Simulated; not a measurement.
**HfTaN3: a closer look at a trial structure**

The task, for HfTaN3: get its elastic tensor and get the carriers' masses.

Program: an electronic-structure code. Level of theory: DFT PBE, scalar-relativistic, plane waves, PAW. These are calculated values, not measurements.

## (1) The structure to begin with

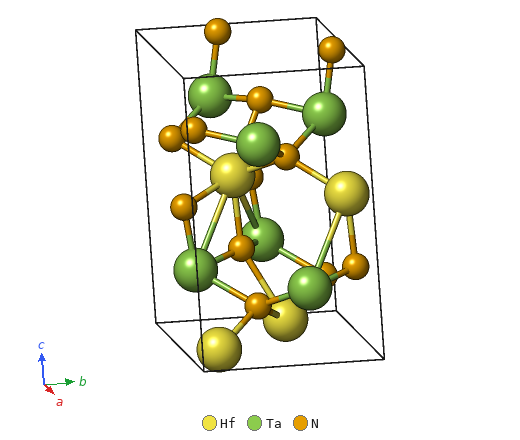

The starting structure, seen slightly off an axis (hafnium yellow, tantalum green, nitrogen amber). The cell drawn here is the conventional one.

As a file:

```cif
data_structure
_symmetry_space_group_name_H-M 'P 1'
_symmetry_Int_Tables_number 1
_cell_length_a 3.9481
_cell_length_b 3.9481
_cell_length_c 8.6943
_cell_angle_alpha 101.330
_cell_angle_beta 101.330
_cell_angle_gamma 88.610
_cell_volume 130.28
loop_
_atom_site_label
_atom_site_type_symbol
_atom_site_fract_x
_atom_site_fract_y
_atom_site_fract_z
_atom_site_occupancy
Hf1 Hf 0.01601 0.77896 0.55352 1
Hf2 Hf 0.77896 0.01601 0.05352 1
Ta1 Ta 0.38988 0.62051 0.25976 1
Ta2 Ta 0.62051 0.38988 0.75976 1
N1 N 0.32163 0.10954 0.16056 1
N2 N 0.74565 0.90517 0.79128 1
N3 N 0.61743 0.49444 0.98502 1
N4 N 0.49444 0.61743 0.48502 1
N5 N 0.90517 0.74565 0.29128 1
N6 N 0.10954 0.32163 0.66056 1
```

It is the end of an earlier relaxation with the same method, from a generated guess; it is a trial structure. At a tolerance of 0.02 Å it has space group Cc (No. 9); it has 13.03 Å³/atom, an uncorrected energy of -1.21 eV/atom over the elements and, on its mesh, gap 1.38 eV.

## (2) Strained cells: the elastic tensor

Input file input.yaml:

```yaml
crystal:
  lattice:
    - [2.824878255, -2.7575112317, -0.0005539612]
    - [2.824878255, 2.7575112317, -0.0005539612]
    - [-2.3881237065, 0.0, 8.3640274471]
  atoms:
    - { symbol: Hf, position: [0.0160478231, 0.778889565, 0.5534988887] }
    - { symbol: Hf, position: [0.778889565, 0.0160478231, 0.0534988887] }
    - { symbol: Ta, position: [0.3898348868, 0.6205903433, 0.2598246082] }
    - { symbol: Ta, position: [0.6205903433, 0.3898348868, 0.7598246082] }
    - { symbol: "N", position: [0.3215965135, 0.1095568494, 0.1605443481] }
    - { symbol: "N", position: [0.7457088379, 0.9050894425, 0.7913059194] }
    - { symbol: "N", position: [0.6175141858, 0.4943945528, 0.9849702355] }
    - { symbol: "N", position: [0.4943945528, 0.6175141858, 0.4849702355] }
    - { symbol: "N", position: [0.9050894425, 0.7457088379, 0.2913059194] }
    - { symbol: "N", position: [0.1095568494, 0.3215965135, 0.6605443481] }
basis:
  ecutwfc: 420
kpoints:
  mp_grid: { grid: [8, 8, 4] }
hamiltonian:
  xc: pbe
scf:
  occupations: { method: fixed }
output:
  forces: true
  stress: true
  eigenvalues: true
  polarization: {}
elastic:
  mode: relaxed_ion
  stencil: two_point
```

The run is started by

```
dft run input.yaml --threads 4 --pin off --max-ram 8192MiB --backend cpu --events-out ev --progress --plain --runs-dir out
```

Standard output:

```text
Warning: RAYON_NUM_THREADS=4 ignored (pool sized by the plan → 4); use --threads N
Engine: dft, aarch64-unknown-linux-gnu
Pseudopotentials: kind: paw
Pseudopotential: Hf, paw, valence charge 26, recommended cutoff 420 eV (normal), Hf.paw
Pseudopotential: Ta, paw, valence charge 13, recommended cutoff 420 eV (normal), Ta.paw
Pseudopotential: N, paw, valence charge 5, recommended cutoff 420 eV (normal), N.paw
Functional definition: PBE
  parameter kappa = 0.804
  parameter beta = 0.06672455060314922
  exchange = pbe_x(kappa = kappa, mu = beta*pi^2/3)
  correlation = pbe_c(beta = beta)
Crystal: 10 atoms, lattice volume = 130.298 Å³
Basis set: ecut = 420 eV, 2573 PW (Γ), exchange–correlation on 54×54×120 points (8 copies of the dense FFT grid, shifted against one another)
Bands: 65, of which v1, the nominal top of the filled ones, is band 54 counted from 1 (53 counted from 0)
Symmetry: 2 space group operations
Space group: Cc (ITA 9), of the structure as read, at distance tolerance 5.1e-5 Å
k-points: 78 of 256 (time reversal used)
Non-local potential: Hf, projectors of the file, l = 0: 3, l = 1: 2, l = 2: 2, l = 3: 3
Non-local potential: Ta, projectors of the file, l = 0: 3, l = 1: 2, l = 2: 2, l = 3: 1
Non-local potential: N, projectors of the file, l = 0: 2, l = 1: 2, l = 2: 1
PAW form: soft (Blöchl's): semilocal exchange-correlation on the pseudo side does not see the compensation charge
PAW one-centre angular grid: Hf, 590 points (default); XC on 64 Gauss nodes
PAW one-centre angular grid: Ta, 590 points (default); XC on 64 Gauss nodes
PAW one-centre angular grid: N, 110 points (default); XC on 64 Gauss nodes
Initial density: superposition of atomic densities (neutral atoms: chi_scale 0, normalization atom), corrected by the library's trained network
Initial wavefunctions: pseudopotential atomic-orbital guess
Functional: x = pbe(κ = 0.804, μ = 0.2195149727645171), c = pbe(β = 0.06672455060314922)
SCF iter   1: F=—  HF=-53623.433720 eV  |F-HF|=—  |Δ(HF+E_count)|=         —  Δρ=5.34e-3  dr2=1.92e-2  ethr=1.77e-3  ⟨swp⟩=4.2  Hψ=17344  notcnv=0  defer=702
preconditioner: auto → Resta (q_TF=auto, 2.644 Å⁻¹)  ε∞=5.3  [insulator: Δε(μ)=1.401 eV  Ē_g=14.635 eV  n_scr=44 (ndim 8)  ℏωp=30.5 eV  f_vac=0.057  ε∞_Penn≈5.3]
SCF iter   2: F=—  HF=-53623.434526 eV  |F-HF|=—  |Δ(HF+E_count)|=   8.05e-4  Δρ=2.77e-3  dr2=4.69e-3  ethr=1.77e-5  ⟨swp⟩=2.0  Hψ=7720  notcnv=0  defer=702
SCF iter   3: F=—  HF=-53623.435970 eV  |F-HF|=—  |Δ(HF+E_count)|=   1.44e-3  Δρ=9.71e-4  dr2=1.12e-3  ethr=4.34e-6  ⟨swp⟩=2.0  Hψ=7795  notcnv=0  defer=702
SCF iter   4: F=—  HF=-53623.435992 eV  |F-HF|=—  |Δ(HF+E_count)|=   2.13e-5  Δρ=2.18e-4  dr2=5.02e-5  ethr=1.04e-6  ⟨swp⟩=2.0  Hψ=7795  notcnv=0  defer=702
SCF iter   5: F=—  HF=-53623.435974 eV  |F-HF|=—  |Δ(HF+E_count)|=   1.77e-5  Δρ=9.98e-5  dr2=1.19e-5  ethr=4.65e-8  ⟨swp⟩=2.0  Hψ=8731  notcnv=0  defer=395
SCF iter   6: F=—  HF=-53623.435974 eV  |F-HF|=—  |Δ(HF+E_count)|=   1.83e-7  Δρ=3.01e-5  dr2=1.36e-6  ethr=1.10e-8  ⟨swp⟩=2.0  Hψ=8731  notcnv=0  defer=395
SCF iter   7: F=—  HF=-53623.435974 eV  |F-HF|=—  |Δ(HF+E_count)|=   2.07e-7  Δρ=1.27e-5  dr2=2.55e-7  ethr=1.26e-9  ⟨swp⟩=2.0  Hψ=7639  notcnv=0  defer=395
SCF iter   8: F=—  HF=-53623.435974 eV  |F-HF|=—  |Δ(HF+E_count)|=   1.16e-7  Δρ=9.28e-6  dr2=1.23e-7  ethr=2.36e-10  ⟨swp⟩=2.0  Hψ=7639  notcnv=0  defer=395
SCF iter   9: F=—  HF=-53623.435974 eV  |F-HF|=—  |Δ(HF+E_count)|=   2.41e-9  Δρ=2.23e-6  dr2=6.10e-9  ethr=1.14e-10  ⟨swp⟩=2.0  Hψ=7602  notcnv=0  defer=395
SCF iter  10: F=—  HF=-53623.435974 eV  |F-HF|=—  |Δ(HF+E_count)|=   6.17e-9  Δρ=4.33e-7  dr2=2.67e-10  ethr=5.65e-12  ⟨swp⟩=2.0  Hψ=7637  notcnv=0  defer=395
SCF iter  11: F=—  HF=-53623.435974 eV  |F-HF|=—  |Δ(HF+E_count)|=  2.55e-10  Δρ=1.65e-7  dr2=4.04e-11  ethr=2.48e-13 (applied; sched 1.00e-12)  ⟨swp⟩=2.0  Hψ=7561  notcnv=0  defer=395
SCF iter  12: F=—  HF=-53623.435974 eV  |F-HF|=—  |Δ(HF+E_count)|=  4.37e-11  Δρ=1.27e-7  dr2=2.35e-11  ethr=3.74e-14 (applied; sched 1.00e-12)  ⟨swp⟩=2.0  Hψ=8731  notcnv=0  defer=395
SCF iter  13: F=—  HF=-53623.435974 eV  |F-HF|=—  |Δ(HF+E_count)|=  1.46e-11  Δρ=5.93e-8  dr2=5.15e-12  ethr=2.18e-14 (applied; sched 1.00e-12)  ⟨swp⟩=2.0  Hψ=7639  notcnv=0  defer=395
SCF iter  14: F=—  HF=-53623.435974 eV  |F-HF|=—  |Δ(HF+E_count)|=  7.28e-12  Δρ=1.75e-8  dr2=4.43e-13  ethr=4.77e-15 (applied; sched 1.00e-12)  ⟨swp⟩=2.0  Hψ=7608  notcnv=0  defer=395
SCF iter  15: F=-53623.435974 eV  HF=-53623.435974 eV  |F-HF|=2.18e-11  |Δ(HF+E_count)|=  7.28e-12  Δρ=7.22e-9  dr2=6.51e-14  ethr=1.00e-12  ⟨swp⟩=12.6  Hψ=22552  notcnv=0
SCF 1 converged in 15 iterations: F = -53623.435974 eV  dr2 = 6.51e-14
relax step   1: F+E_penalty+E_count = -53623.43597412 eV  Δ(F+E_penalty+E_count) = +0.000e0 eV  max|allowed force component| = 7.887e-4 eV/Å  Δτ_max = 0.0000 Å  (15 SCF iters, accepted)
Initial density: handed on by an earlier stage of this run
Initial wavefunctions: pseudopotential atomic-orbital guess (no wavefunctions were taken with the density)
iter 1 solved again at ethr=3.03e-7 eV; its pass at ethr=3.10e-3 eV (dr2=3.27e-4 eV) is discarded
SCF iter   1: F=—  HF=-53623.436146 eV  |F-HF|=—  |Δ(HF+E_count)|=         —  Δρ=5.66e-4  dr2=3.14e-4  ethr=3.03e-7  ⟨swp⟩=3.0  Hψ=28323  notcnv=0  defer=702
preconditioner: auto → Resta (q_TF=auto, 2.644 Å⁻¹)  ε∞=5.3  [insulator: Δε(μ)=1.379 eV  Ē_g=14.632 eV  n_scr=44 (ndim 8)  ℏωp=30.5 eV  f_vac=0.059  ε∞_Penn≈5.3]
SCF iter   2: F=—  HF=-53623.436029 eV  |F-HF|=—  |Δ(HF+E_count)|=   1.18e-4  Δρ=2.01e-4  dr2=4.55e-5  ethr=2.91e-7  ⟨swp⟩=2.1  Hψ=8198  notcnv=0  defer=702
SCF iter   3: F=—  HF=-53623.435971 eV  |F-HF|=—  |Δ(HF+E_count)|=   5.80e-5  Δρ=3.38e-5  dr2=1.03e-6  ethr=4.21e-8  ⟨swp⟩=2.0  Hψ=8637  notcnv=0  defer=631
SCF iter   4: F=—  HF=-53623.435974 eV  |F-HF|=—  |Δ(HF+E_count)|=   3.70e-6  Δρ=1.83e-5  dr2=4.54e-7  ethr=9.57e-10  ⟨swp⟩=2.0  Hψ=8739  notcnv=0  defer=389
SCF iter   5: F=—  HF=-53623.435974 eV  |F-HF|=—  |Δ(HF+E_count)|=   1.00e-7  Δρ=3.29e-6  dr2=1.54e-8  ethr=4.20e-10  ⟨swp⟩=2.0  Hψ=7647  notcnv=0  defer=389
SCF iter   6: F=—  HF=-53623.435974 eV  |F-HF|=—  |Δ(HF+E_count)|=   2.12e-9  Δρ=1.12e-6  dr2=1.80e-9  ethr=1.43e-11  ⟨swp⟩=2.0  Hψ=8410  notcnv=0  defer=389
SCF iter   7: F=—  HF=-53623.435974 eV  |F-HF|=—  |Δ(HF+E_count)|=  5.53e-10  Δρ=6.29e-7  dr2=5.51e-10  ethr=1.67e-12  ⟨swp⟩=2.0  Hψ=8739  notcnv=0  defer=389
SCF iter   8: F=—  HF=-53623.435974 eV  |F-HF|=—  |Δ(HF+E_count)|=  1.96e-10  Δρ=1.97e-7  dr2=4.47e-11  ethr=5.10e-13 (applied; sched 1.00e-12)  ⟨swp⟩=2.0  Hψ=8739  notcnv=0  defer=389
SCF iter   9: F=—  HF=-53623.435974 eV  |F-HF|=—  |Δ(HF+E_count)|=  3.64e-11  Δρ=9.18e-8  dr2=1.28e-11  ethr=4.14e-14 (applied; sched 1.00e-12)  ⟨swp⟩=2.0  Hψ=8739  notcnv=0  defer=389
SCF iter  10: F=—  HF=-53623.435974 eV  |F-HF|=—  |Δ(HF+E_count)|=    0.00e0  Δρ=3.92e-8  dr2=2.51e-12  ethr=1.18e-14 (applied; sched 1.00e-12)  ⟨swp⟩=2.0  Hψ=7638  notcnv=0  defer=389
SCF iter  11: F=—  HF=-53623.435974 eV  |F-HF|=—  |Δ(HF+E_count)|=  1.46e-11  Δρ=1.15e-8  dr2=2.54e-13  ethr=2.33e-15 (applied; sched 1.00e-12)  ⟨swp⟩=2.0  Hψ=7368  notcnv=0  defer=389
SCF iter  12: F=-53623.435974 eV  HF=-53623.435974 eV  |F-HF|=0.00e0  |Δ(HF+E_count)|=    0.00e0  Δρ=3.47e-9  dr2=2.07e-14  ethr=1.00e-12  ⟨swp⟩=4.0  Hψ=16788  notcnv=0
SCF 2 converged in 12 iterations: F = -53623.435974 eV  dr2 = 2.07e-14
relax step   2: F+E_penalty+E_count = -53623.43597419 eV  Δ(F+E_penalty+E_count) = -7.121e-8 eV  max|allowed force component| = 5.314e-4 eV/Å  Δτ_max = 0.0001 Å  (12 SCF iters, accepted)
Initial wavefunctions: those handed on with the density
iter 1 solved again at ethr=1.76e-11 eV; its pass at ethr=3.10e-3 eV (dr2=1.90e-8 eV) is discarded
SCF iter   1: F=—  HF=-53623.436013 eV  |F-HF|=—  |Δ(HF+E_count)|=         —  Δρ=5.68e-6  dr2=1.78e-8  ethr=1.76e-11  ⟨swp⟩=3.0  Hψ=21485  notcnv=0  defer=387
preconditioner: auto → Resta (q_TF=auto, 2.644 Å⁻¹)  ε∞=5.4  [insulator: Δε(μ)=1.379 eV  Ē_g=14.629 eV  n_scr=44 (ndim 8)  ℏωp=30.5 eV  f_vac=0.059  ε∞_Penn≈5.4]
SCF iter   2: F=—  HF=-53623.435974 eV  |F-HF|=—  |Δ(HF+E_count)|=   3.92e-5  Δρ=2.99e-6  dr2=4.90e-9  ethr=1.65e-11  ⟨swp⟩=2.0  Hψ=8898  notcnv=0  defer=387
SCF iter   3: F=—  HF=-53623.435974 eV  |F-HF|=—  |Δ(HF+E_count)|=  2.91e-11  Δρ=7.80e-7  dr2=5.29e-10  ethr=4.54e-12  ⟨swp⟩=2.5  Hψ=7357  notcnv=0  defer=387
SCF iter   4: F=—  HF=-53623.435974 eV  |F-HF|=—  |Δ(HF+E_count)|=  5.82e-11  Δρ=3.60e-7  dr2=6.39e-11  ethr=4.90e-13 (applied; sched 1.00e-12)  ⟨swp⟩=2.0  Hψ=7610  notcnv=0  defer=387
SCF iter   5: F=—  HF=-53623.435974 eV  |F-HF|=—  |Δ(HF+E_count)|=  1.46e-11  Δρ=2.23e-7  dr2=1.82e-11  ethr=5.92e-14 (applied; sched 1.00e-12)  ⟨swp⟩=2.0  Hψ=7319  notcnv=0  defer=387
SCF iter   6: F=—  HF=-53623.435974 eV  |F-HF|=—  |Δ(HF+E_count)|=  7.28e-12  Δρ=5.74e-8  dr2=4.55e-12  ethr=1.69e-14 (applied; sched 1.00e-12)  ⟨swp⟩=2.0  Hψ=8243  notcnv=0  defer=387
SCF iter   7: F=—  HF=-53623.435974 eV  |F-HF|=—  |Δ(HF+E_count)|=  1.46e-11  Δρ=1.46e-8  dr2=2.04e-13  ethr=4.21e-15 (applied; sched 1.00e-12)  ⟨swp⟩=2.0  Hψ=7639  notcnv=0  defer=387
SCF iter   8: F=-53623.435974 eV  HF=-53623.435974 eV  |F-HF|=0.00e0  |Δ(HF+E_count)|=  1.46e-11  Δρ=6.11e-9  dr2=2.55e-14  ethr=1.00e-12  ⟨swp⟩=4.0  Hψ=16600  notcnv=0
SCF 3 converged in 8 iterations: F = -53623.435974 eV  dr2 = 2.55e-14
relax step   3: F+E_penalty+E_count = -53623.43597423 eV  Δ(F+E_penalty+E_count) = -3.635e-8 eV  max|allowed force component| = 2.079e-4 eV/Å  Δτ_max = 0.0000 Å  (8 SCF iters, accepted)
[... from here on, the SCF cycles and remarks between the steps are left out ...]
relax step   4: F+E_penalty+E_count = -53623.43597423 eV  Δ(F+E_penalty+E_count) = -3.289e-9 eV  max|allowed force component| = 9.627e-5 eV/Å  Δτ_max = 0.0000 Å  (8 SCF iters, accepted)
relax step   5: F+E_penalty+E_count = -53623.43597423 eV  Δ(F+E_penalty+E_count) = -1.557e-9 eV  max|allowed force component| = 2.324e-5 eV/Å  Δτ_max = 0.0000 Å  (7 SCF iters, accepted)
relax step   1: F+E_penalty+E_count = -53623.43525935 eV  Δ(F+E_penalty+E_count) = +0.000e0 eV  max|allowed force component| = 1.992e-2 eV/Å  Δτ_max = 0.0000 Å  (14 SCF iters, accepted)
relax step   2: F+E_penalty+E_count = -53623.43531473 eV  Δ(F+E_penalty+E_count) = -5.538e-5 eV  max|allowed force component| = 8.431e-3 eV/Å  Δτ_max = 0.0022 Å  (11 SCF iters, accepted)
relax step   3: F+E_penalty+E_count = -53623.43533320 eV  Δ(F+E_penalty+E_count) = -1.847e-5 eV  max|allowed force component| = 4.519e-3 eV/Å  Δτ_max = 0.0009 Å  (11 SCF iters, accepted)
relax step   4: F+E_penalty+E_count = -53623.43533724 eV  Δ(F+E_penalty+E_count) = -4.044e-6 eV  max|allowed force component| = 7.671e-4 eV/Å  Δτ_max = 0.0003 Å  (10 SCF iters, accepted)
relax step   5: F+E_penalty+E_count = -53623.43533734 eV  Δ(F+E_penalty+E_count) = -9.094e-8 eV  max|allowed force component| = 3.223e-4 eV/Å  Δτ_max = 0.0001 Å  (9 SCF iters, accepted)
relax step   6: F+E_penalty+E_count = -53623.43533735 eV  Δ(F+E_penalty+E_count) = -1.155e-8 eV  max|allowed force component| = 5.845e-5 eV/Å  Δτ_max = 0.0000 Å  (8 SCF iters, accepted)
relax step   7: F+E_penalty+E_count = -53623.43533735 eV  Δ(F+E_penalty+E_count) = -1.361e-9 eV  max|allowed force component| = 1.562e-5 eV/Å  Δτ_max = 0.0000 Å  (8 SCF iters, accepted)
relax step   1: F+E_penalty+E_count = -53623.43531526 eV  Δ(F+E_penalty+E_count) = +0.000e0 eV  max|allowed force component| = 1.951e-2 eV/Å  Δτ_max = 0.0000 Å  (14 SCF iters, accepted)
relax step   2: F+E_penalty+E_count = -53623.43536837 eV  Δ(F+E_penalty+E_count) = -5.312e-5 eV  max|allowed force component| = 8.607e-3 eV/Å  Δτ_max = 0.0022 Å  (11 SCF iters, accepted)
relax step   3: F+E_penalty+E_count = -53623.43538707 eV  Δ(F+E_penalty+E_count) = -1.870e-5 eV  max|allowed force component| = 4.627e-3 eV/Å  Δτ_max = 0.0009 Å  (11 SCF iters, accepted)
relax step   4: F+E_penalty+E_count = -53623.43539119 eV  Δ(F+E_penalty+E_count) = -4.119e-6 eV  max|allowed force component| = 8.036e-4 eV/Å  Δτ_max = 0.0003 Å  (10 SCF iters, accepted)
relax step   5: F+E_penalty+E_count = -53623.43539129 eV  Δ(F+E_penalty+E_count) = -9.301e-8 eV  max|allowed force component| = 3.885e-4 eV/Å  Δτ_max = 0.0001 Å  (9 SCF iters, accepted)
relax step   6: F+E_penalty+E_count = -53623.43539130 eV  Δ(F+E_penalty+E_count) = -1.594e-8 eV  max|allowed force component| = 6.868e-5 eV/Å  Δτ_max = 0.0000 Å  (9 SCF iters, accepted)
SCF iter   1: F=—  HF=-53623.435428 eV  |F-HF|=—  |Δ(HF+E_count)|=         —  Δρ=2.44e-6  dr2=2.36e-9  ethr=1.28e-11  ⟨swp⟩=5.0  Hψ=20595  notcnv=0  defer=387
SCF iter   2: F=—  HF=-53623.435391 eV  |F-HF|=—  |Δ(HF+E_count)|=   3.67e-5  Δρ=1.10e-6  dr2=5.58e-10  ethr=2.19e-12  ⟨swp⟩=3.0  Hψ=13528  notcnv=0  defer=387
SCF iter   3: F=—  HF=-53623.435391 eV  |F-HF|=—  |Δ(HF+E_count)|=  1.38e-10  Δρ=7.09e-7  dr2=2.35e-10  ethr=5.17e-13 (applied; sched 1.00e-12)  ⟨swp⟩=2.0  Hψ=7243  notcnv=0  defer=387
SCF iter   4: F=—  HF=-53623.435391 eV  |F-HF|=—  |Δ(HF+E_count)|=  1.02e-10  Δρ=1.51e-7  dr2=2.98e-11  ethr=2.18e-13 (applied; sched 1.00e-12)  ⟨swp⟩=2.1  Hψ=7483  notcnv=0  defer=387
SCF iter   5: F=—  HF=-53623.435391 eV  |F-HF|=—  |Δ(HF+E_count)|=  7.28e-12  Δρ=5.22e-8  dr2=1.75e-12  ethr=2.76e-14 (applied; sched 1.00e-12)  ⟨swp⟩=2.0  Hψ=8400  notcnv=0  defer=387
SCF iter   6: F=—  HF=-53623.435391 eV  |F-HF|=—  |Δ(HF+E_count)|=    0.00e0  Δρ=3.38e-8  dr2=8.85e-13  ethr=1.62e-15 (applied; sched 1.00e-12)  ⟨swp⟩=2.0  Hψ=8400  notcnv=0  defer=387
SCF iter   7: F=—  HF=-53623.435391 eV  |F-HF|=—  |Δ(HF+E_count)|=  2.91e-11  Δρ=1.73e-8  dr2=1.03e-13  ethr=8.20e-16 (applied; sched 1.00e-12)  ⟨swp⟩=2.0  Hψ=7618  notcnv=0  defer=387
SCF iter   8: F=-53623.435391 eV  HF=-53623.435391 eV  |F-HF|=3.64e-11  |Δ(HF+E_count)|=  3.64e-11  Δρ=4.87e-9  dr2=1.66e-14  ethr=1.00e-12  ⟨swp⟩=4.0  Hψ=15182  notcnv=0
SCF 21 converged in 8 iterations: F = -53623.435391 eV  dr2 = 1.66e-14
relax step   7: F+E_penalty+E_count = -53623.43539130 eV  Δ(F+E_penalty+E_count) = -1.550e-9 eV  max|allowed force component| = 2.357e-5 eV/Å  Δτ_max = 0.0000 Å  (8 SCF iters, accepted)
iter 1 solved again at ethr=1.13e-12 eV; its pass at ethr=3.10e-3 eV (dr2=1.22e-9 eV) is discarded
SCF iter   1: F=—  HF=-53623.435428 eV  |F-HF|=—  |Δ(HF+E_count)|=         —  Δρ=2.22e-6  dr2=1.24e-9  ethr=1.13e-12  ⟨swp⟩=2.1  Hψ=17686  notcnv=0  defer=387
SCF iter   2: F=—  HF=-53623.435391 eV  |F-HF|=—  |Δ(HF+E_count)|=   3.67e-5  Δρ=1.01e-6  dr2=2.90e-10  ethr=1.13e-12  ⟨swp⟩=3.0  Hψ=12795  notcnv=0  defer=387
SCF iter   3: F=—  HF=-53623.435391 eV  |F-HF|=—  |Δ(HF+E_count)|=  1.53e-10  Δρ=6.86e-7  dr2=1.17e-10  ethr=2.69e-13 (applied; sched 1.00e-12)  ⟨swp⟩=1.6  Hψ=6187  notcnv=0  defer=387
SCF iter   4: F=—  HF=-53623.435391 eV  |F-HF|=—  |Δ(HF+E_count)|=  8.00e-11  Δρ=5.10e-7  dr2=6.50e-11  ethr=1.08e-13 (applied; sched 1.00e-12)  ⟨swp⟩=1.0  Hψ=4683  notcnv=0  defer=387
SCF iter   5: F=—  HF=-53623.435391 eV  |F-HF|=—  |Δ(HF+E_count)|=  7.28e-11  Δρ=3.24e-7  dr2=2.65e-11  ethr=6.02e-14 (applied; sched 1.00e-12)  ⟨swp⟩=1.0  Hψ=4683  notcnv=0  defer=387
SCF iter   6: F=—  HF=-53623.435391 eV  |F-HF|=—  |Δ(HF+E_count)|=  2.18e-11  Δρ=2.76e-7  dr2=1.93e-11  ethr=2.46e-14 (applied; sched 1.00e-12)  ⟨swp⟩=1.0  Hψ=4683  notcnv=0  defer=387
SCF iter   7: F=—  HF=-53623.435391 eV  |F-HF|=—  |Δ(HF+E_count)|=  2.91e-11  Δρ=2.45e-7  dr2=1.52e-11  ethr=1.79e-14 (applied; sched 1.00e-12)  ⟨swp⟩=1.0  Hψ=4683  notcnv=0  defer=387
SCF iter   8: F=—  HF=-53623.435391 eV  |F-HF|=—  |Δ(HF+E_count)|=  7.28e-12  Δρ=1.41e-7  dr2=5.07e-12  ethr=1.41e-14 (applied; sched 1.00e-12)  ⟨swp⟩=1.0  Hψ=4683  notcnv=0  defer=387
SCF iter   9: F=—  HF=-53623.435391 eV  |F-HF|=—  |Δ(HF+E_count)|=    0.00e0  Δρ=9.65e-8  dr2=2.38e-12  ethr=4.69e-15 (applied; sched 1.00e-12)  ⟨swp⟩=1.0  Hψ=4683  notcnv=0  defer=387
SCF iter  10: F=-53623.435391 eV  HF=-53623.435391 eV  |F-HF|=0.00e0  |Δ(HF+E_count)|=  7.28e-12  Δρ=5.82e-10  dr2=3.65e-16  ethr=1.00e-12  ⟨swp⟩=3.0  Hψ=21456  notcnv=0
SCF 22 converged in 10 iterations: F = -53623.435391 eV  dr2 = 3.65e-16
NSCF: frozen V_eff on 80 k-points
```

It took 15 min on 4 threads of Arm Neoverse N1, shared host.

The run hit its time limit, so its numbers aren't used.

(Continued in part 2 of 2.)
